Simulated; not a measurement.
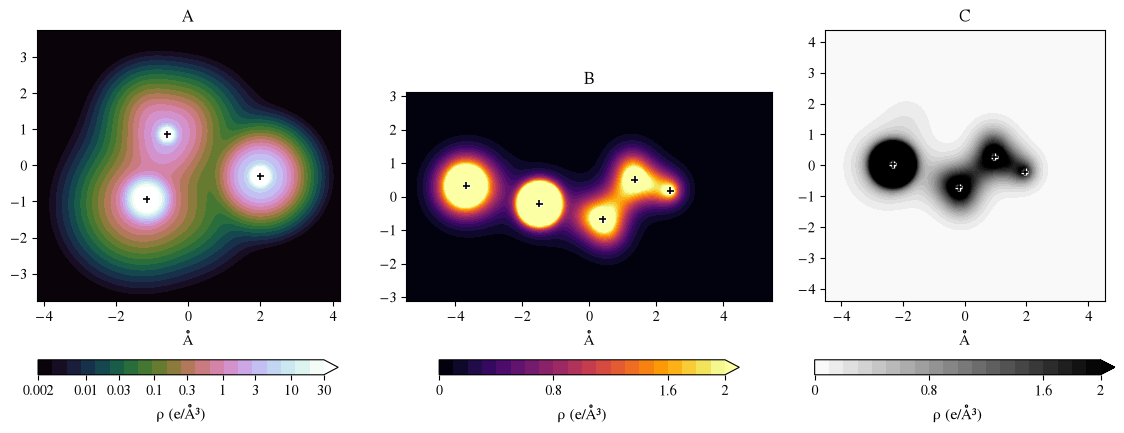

The total electron density of 3 systems, each on a plane through atoms (crosses mark nuclei in the plane).

Computed with isolated molecule in a Gaussian basis; Kohn-Sham density functional theory, functional PBE0.

System 1: CH$_{3}$GeK, the plane of atoms Ge2, C1 and K3. Geometry: B3LYP/6-31G*.

```xyz
6

C    -1.1797   -1.5190   -0.2591
Ge    0.4465   -0.5876   -0.1637
K    -1.2207   -0.5011   -2.8986
H    -2.1883   -1.1148   -0.4321
H    -1.2239   -2.5148    0.1876
H    -0.1467    0.7667   -0.9796
```

System 2: C$_{2}$H$_{5}$BrZn, the plane of atoms C1, C2 and Zn4. Geometry: PBE0-D3(BJ)/def2-SVP.

```yaml
atoms:
  - { symbol: C, position_ang: [0.1207, -0.9185, -0.0380] }
  - { symbol: C, position_ang: [-1.0024, 0.0408, -0.4219] }
  - { symbol: Br, position_ang: [-0.2568, 2.3866, -3.8277] }
  - { symbol: Zn, position_ang: [-0.6559, 1.1275, -2.0005] }
  - { symbol: H, position_ang: [-1.2226, 0.7342, 0.4079] }
  - { symbol: H, position_ang: [1.0623, -0.3909, 0.1821] }
  - { symbol: H, position_ang: [-0.1355, -1.5023, 0.8627] }
  - { symbol: H, position_ang: [0.3391, -1.6451, -0.8366] }
  - { symbol: H, position_ang: [-1.9397, -0.5118, -0.6070] }
```

System 3: C$_{2}$H$_{6}$MgSn, the plane of atoms C1, C2 and Sn4. Geometry: B3LYP-D3(BJ)/def2-SVP; core potentials replace the inner electrons of Sn.

```xyz
10

C    -1.3484   -0.3063    0.2262
C    -1.7997   -1.7557    0.0561
Mg    1.3817   -2.0625    1.8517
Sn   -0.2551   -3.3970   -0.1167
H    -0.8651   -0.1460    1.2080
H    -0.6147   -0.0171   -0.5433
H    -2.1894    0.4101    0.1690
H    -2.5037   -2.0509    0.8522
H    -2.3569   -1.8664   -0.8945
H     0.9297   -2.2740   -0.9253
```

Q: Which map belongs to which system?

A: Panel A is system 1, CH$_{3}$GeK: the plane holds C, Ge and K. C–Ge (1.88 Å): ρ at the midpoint is about 0.93 e/Å³. Panel B is system 2, C$_{2}$H$_{5}$BrZn: the plane holds C, Br, Zn and H. C–C (1.53 Å): the density is about 1.6 e/Å³ at the midpoint. Panel C is system 3, C$_{2}$H$_{6}$MgSn: the plane holds C, Sn and H. C–C (1.53 Å): ρ at the midpoint is about 1.6 e/Å³.

Run times: 3 timed runs behind this (inputs of 6 to 10 atoms) needed 3.9 to 12 s of wall time each, on 2 threads of Intel Xeon at 2.7 GHz. Launch command: `dft run input.yaml --threads 2 --pin off --max-ram 4350MiB --events-out events.jsonl --progress --plain --runs-dir runs`. The hosts were shared, and the program was a development build.
